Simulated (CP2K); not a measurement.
# GeH3O (SMILES [O][GeH3]) at UB3LYP/6-31G(d) (spherical functions)

Aim: the vertical doublet–quartet gap of GeH3O at UB3LYP/6-31G* (spherical functions), from 2 runs. 

The results are computed with CP2K 2026.2.

11 further runs of the same task are left out: 8 that didn't finish, 3 set aside as unsound or not needed.

## (1) The molecule

The species is GeH3O (5 atoms), meant as a doublet with charge 0. As SMILES, `[O][GeH3]`. The coordinates come from a PBE0-D4/def2-TZVP relaxation.

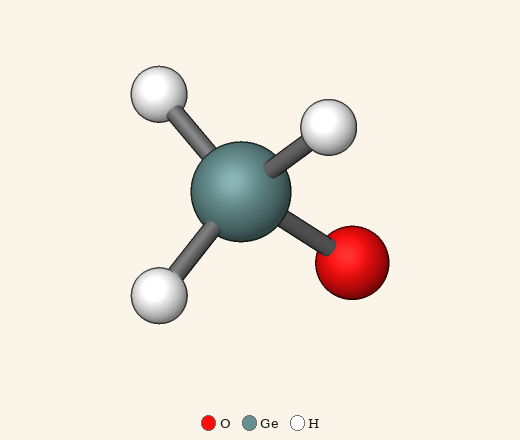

Viewed from a chosen angle; oxygen red, germanium teal, hydrogen white.

## (2) A single-point energy at UB3LYP/6-31G(d) (spherical functions)

run.inp

```
&GLOBAL
  PROJECT run
  RUN_TYPE ENERGY
  PRINT_LEVEL MEDIUM
&END GLOBAL

&FORCE_EVAL
  METHOD QUICKSTEP
  &DFT
    BASIS_SET_FILE_NAME ./6_31gs.basis
    POTENTIAL_FILE_NAME POTENTIAL
    CHARGE 0
    MULTIPLICITY 2
    UKS T
    &QS
      METHOD GAPW
      EPS_DEFAULT 1.0E-10
    &END QS
    # real-space grids
    &MGRID
      CUTOFF 280
      REL_CUTOFF 50
      NGRIDS 4
    &END MGRID
    &POISSON
      PERIODIC NONE
      POISSON_SOLVER MULTIPOLE
    &END POISSON
    &SCF
      SCF_GUESS ATOMIC
      EPS_SCF 1.0E-05
      MAX_SCF 40
      &OT ON
        MINIMIZER CG
        PRECONDITIONER FULL_ALL
      &END OT
      &OUTER_SCF
        EPS_SCF 1.0E-05
        MAX_SCF 5
      &END OUTER_SCF
    &END SCF
    # functional
    &XC
      &XC_FUNCTIONAL
        &HYB_GGA_XC_B3LYP
        &END HYB_GGA_XC_B3LYP
      &END XC_FUNCTIONAL
      &HF
        FRACTION 0.2
        &SCREENING
          EPS_SCHWARZ 1.0E-10
          SCREEN_ON_INITIAL_P F
        &END SCREENING
        &INTERACTION_POTENTIAL
          POTENTIAL_TYPE COULOMB
        &END INTERACTION_POTENTIAL
        &MEMORY
          MAX_MEMORY 1050
        &END MEMORY
      &END HF
    &END XC
    &PRINT
      &MOMENTS
        PERIODIC F
        REFERENCE COM
        MAX_MOMENT 1
      &END MOMENTS
      &MO_CUBES
        NLUMO 2
        NHOMO -1
        WRITE_CUBE F
      &END MO_CUBES
      &LOWDIN ON
      &END LOWDIN
      &HIRSHFELD OFF
      &END HIRSHFELD
    &END PRINT
  &END DFT
  # structure
  &SUBSYS
    &CELL
      ABC [angstrom] 9.5 9.5 9.4
      PERIODIC NONE
    &END CELL
    &COORD
      O      3.510200     5.340950     5.876000
      Ge     5.026400     4.866050     5.041800
      H      4.791900     4.831150     3.524000
      H      5.502100     3.504250     5.570200
      H      5.989800     5.995750     5.440100
    &END COORD
    &KIND O
      BASIS_SET 6-31Gs
      POTENTIAL ALL
      LEBEDEV_GRID 194
      RADIAL_GRID 100
    &END KIND
    &KIND Ge
      BASIS_SET 6-31Gs
      POTENTIAL ALL
      LEBEDEV_GRID 194
      RADIAL_GRID 100
    &END KIND
    &KIND H
      BASIS_SET 6-31Gs
      POTENTIAL ALL
      LEBEDEV_GRID 194
      RADIAL_GRID 100
    &END KIND
  &END SUBSYS
&END FORCE_EVAL
```

Launch:

```bash
OMP_NUM_THREADS=1 cp2k.psmp -i run.inp > run.out 2>&1
```

Output, cut to the lines that bear on the results:

```text
CP2K| version string:                                       CP2K version 2026.2
[...]
 GLOBAL| Method name                                                        CP2K
[...]
 GLOBAL| Run type                                                         ENERGY
[...]
 DFT| Spin unrestricted (spin-polarized) Kohn-Sham calculation               UKS
 DFT| Multiplicity                                                             2
[...]
 DFT| Charge                                                                   0
[...]
 FUNCTIONAL| HYB_GGA_XC_B3LYP:
[...]
 QS| Method:                                                                GAPW
[...]
 QS| Density cutoff [a.u.]:                                                140.0
[...]
 QS| Relative density cutoff [a.u.]:                                        25.0
[...]
                             - Atoms:                                          5
[...]
                             - Spherical basis functions:                     52
[...]
 Number of electrons:                                                         22
[...]
     1 OT CG       0.15E+00    7.8     0.38946614     -2074.2771512929 -2.07E+03
[...]
    20 OT CG       0.38E+00    3.8     0.00000793     -2153.7048324551 -1.53E-07
  *** SCF run converged in    20 steps ***
[...]
  Overlap energy of the core charge distribution:               0.00001606117433
  Self energy of the core charge distribution:               -612.07685094975682
  Core Hamiltonian energy:                                  -1708.81482587725804
  Hartree energy:                                             145.26282732681085
  Exchange-correlation energy:                                -15.00711891430227
  Hartree-Fock Exchange energy:                               -17.32345607265473
[...]
                     Mulliken Population Analysis
 #  Atom  Element  Kind  Atomic population (alpha,beta) Net charge  Spin moment
       1     O        1         4.655076     3.680597    -0.335674     0.974479
       2     Ge       2        15.857212    15.925974     0.216814    -0.068762
       3     H        3         0.489148     0.477125     0.033727     0.012023
       4     H        3         0.489834     0.478495     0.031671     0.011340
       5     H        3         0.508729     0.437809     0.053462     0.070920
 # Total charge and spin       22.000000    21.000000    -0.000000     1.000000
[...]
  Dipole moment [Debye]
    X=  0.1783415E+01 Y= -0.5370100E+00 Z= -0.9771467E+00  Total=      2.1032745
[...]
 HOMO - LUMO gap [eV] :    3.481683
 ENERGY| Total FORCE_EVAL ( QS ) energy [hartree]          -2153.704832455127416
[...]
```

Run time: 6.2 min. Hardware: 1 thread of Intel Xeon at 2.70GHz, shared host; peak memory 0.64 GiB.

## (3) The quartet at the same level

molecule.xyz

```xyz
5

O     -1.443900     0.418600     0.777300
Ge     0.072300    -0.056300    -0.056900
H     -0.162200    -0.091200    -1.574700
H      0.548000    -1.418100     0.471500
H      1.035700     1.073400     0.341400
```

mol.inp

```
&GLOBAL
  PROJECT mol
  RUN_TYPE ENERGY
  PRINT_LEVEL MEDIUM
&END

&FORCE_EVAL
  METHOD Quickstep
  &DFT
    BASIS_SET_FILE_NAME ./6_31gs.basis
    POTENTIAL_FILE_NAME POTENTIAL
    CHARGE 0
    MULTIPLICITY 4
    SPIN_POLARIZED T
    &QS
      METHOD GAPW
      EPS_DEFAULT 1.0E-10
    &END
    &MGRID
      CUTOFF 280
      REL_CUTOFF 50
      NGRIDS 4
    &END
    # isolated system
    &POISSON
      PERIODIC NONE
      POISSON_SOLVER MULTIPOLE
    &END
    # SCF settings
    &SCF
      SCF_GUESS ATOMIC
      EPS_SCF 1.0E-06
      MAX_SCF 60
      ADDED_MOS 3
      &DIAGONALIZATION
        ALGORITHM STANDARD
      &END
      &MIXING
        METHOD DIRECT_P_MIXING
        ALPHA 0.4
      &END
    &END
    &XC
      &XC_FUNCTIONAL
        &HYB_GGA_XC_B3LYP
        &END
      &END
      # exact exchange
      &HF
        FRACTION 0.2
        &SCREENING
          EPS_SCHWARZ 1.0E-10
          SCREEN_ON_INITIAL_P F
        &END
        &INTERACTION_POTENTIAL
          POTENTIAL_TYPE COULOMB
        &END
        &MEMORY
          MAX_MEMORY 1050
        &END
      &END
    &END
    # extra output
    &PRINT
      &MOMENTS
        PERIODIC F
        REFERENCE COM
        MAX_MOMENT 1
      &END
      &MO ON
        ENERGIES T
        OCCUPATION_NUMBERS T
        NDIGITS 6
        &EACH
          QS_SCF 0
        &END
        ADD_LAST NUMERIC
      &END
      &LOWDIN ON
      &END
      &HIRSHFELD OFF
      &END
    &END
  &END
  # atoms, cell and kinds
  &SUBSYS
    &CELL
      ABC [angstrom] 9.5 9.5 9.4
      PERIODIC NONE
    &END
    &TOPOLOGY
      COORD_FILE_NAME molecule.xyz
      COORD_FILE_FORMAT XYZ
      &CENTER_COORDINATES
      &END
    &END
    &KIND O
      BASIS_SET 6-31Gs
      POTENTIAL ALL
      LEBEDEV_GRID 194
      RADIAL_GRID 100
    &END
    &KIND Ge
      BASIS_SET 6-31Gs
      POTENTIAL ALL
      LEBEDEV_GRID 194
      RADIAL_GRID 100
    &END
    &KIND H
      BASIS_SET 6-31Gs
      POTENTIAL ALL
      LEBEDEV_GRID 194
      RADIAL_GRID 100
    &END
  &END
&END
```

Launch:

```bash
OMP_NUM_THREADS=1 cp2k.psmp -i mol.inp > mol.out 2>&1
```

Output, cut to the lines that bear on the results:

```text
CP2K| version string:                                       CP2K version 2026.2
[...]
 GLOBAL| Method name                                                        CP2K
[...]
 GLOBAL| Run type                                                         ENERGY
[...]
 DFT| Spin unrestricted (spin-polarized) Kohn-Sham calculation               UKS
 DFT| Multiplicity                                                             4
[...]
 DFT| Charge                                                                   0
[...]
 FUNCTIONAL| HYB_GGA_XC_B3LYP:
[...]
 QS| Method:                                                                GAPW
[...]
 QS| Density cutoff [a.u.]:                                                140.0
[...]
 QS| Relative density cutoff [a.u.]:                                        25.0
[...]
                             - Atoms:                                          5
[...]
                             - Spherical basis functions:                     52
[...]
 Number of electrons:                                                         23
[...]
     1 P_Mix/Diag. 0.40E+00    9.1     0.40397962     -2153.9099217595 -2.15E+03
[...]
    19 DIIS/Diag.  0.18E-05    3.8     0.00000100     -2153.4786639705 -7.23E-11
  *** SCF run converged in    19 steps ***
[...]
  Overlap energy of the core charge distribution:               0.00001606117433
  Self energy of the core charge distribution:               -612.07685094975682
  Core Hamiltonian energy:                                  -1708.85893076495154
  Hartree energy:                                             145.42444547356425
  Exchange-correlation energy:                                -14.92196623529473
  Hartree-Fock Exchange energy:                               -17.29465337444930
[...]
  Ideal and single determinant S**2 :                    3.750000       3.760114
[...]
  Dipole moment [Debye]
    X= -0.3395736E+00 Y=  0.2792843E+00 Z=  0.2863691E+00  Total=      0.5247068
 ENERGY| Total FORCE_EVAL ( QS ) energy [hartree]          -2153.478663970540310
[...]
```

It took 83 s on 1 thread of Intel Xeon at 2.70GHz, shared host; peak memory 0.64 GiB.

## (4) Results

Level: UB3LYP/6-31G* (spherical functions).

```
                                        quantity           value
                           doublet: total energy  -2153.70483 Eh
                          doublet: dipole moment          2.10 D
     doublet: HOMO energy (highest over α and β)        -7.77 eV
      doublet: LUMO energy (lowest over α and β)        -4.29 eV
                                   doublet: ⟨S²⟩           0.754
                           quartet: total energy  -2153.47866 Eh
                          quartet: dipole moment          0.52 D
     quartet: HOMO energy (highest over α and β)        -2.20 eV
                                   quartet: ⟨S²⟩           3.760
vertical energy of the quartet above the doublet        6.154 eV
```

**Reading.** At this shape the quartet lies 6.15 eV (594 kJ/mol) above the doublet.
